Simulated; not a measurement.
# Relaxation around an In interstitial in InP

An In interstitial in InP, a crystal with space group F4̄3m: charge state +1, in a supercell of 55 atoms. The atoms were relaxed with PBE.

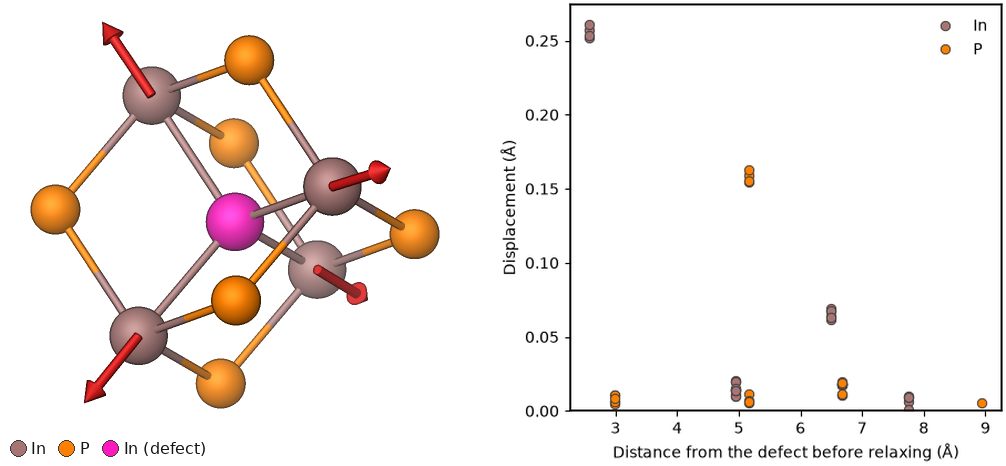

Left: the surroundings of the defect before relaxing, with arrows 6 times as long as the displacements. Right: how far each other atom moves.

The nearest neighbours of the In atom are four In. Their distance from it grows from 2.58 to 2.84 Å on average. The largest displacement of another atom is 0.26 Å; beyond 6.3 Å, half the shortest distance between a defect and its periodic image, no atom moves by more than 0.07 Å.

The run (relaxation of atoms, PBE, In28P27, 55 atoms, charge +1, k-mesh 1×1×1, cutoff 420 eV) took 49 s on 4 threads of Arm Neoverse V1, shared host.
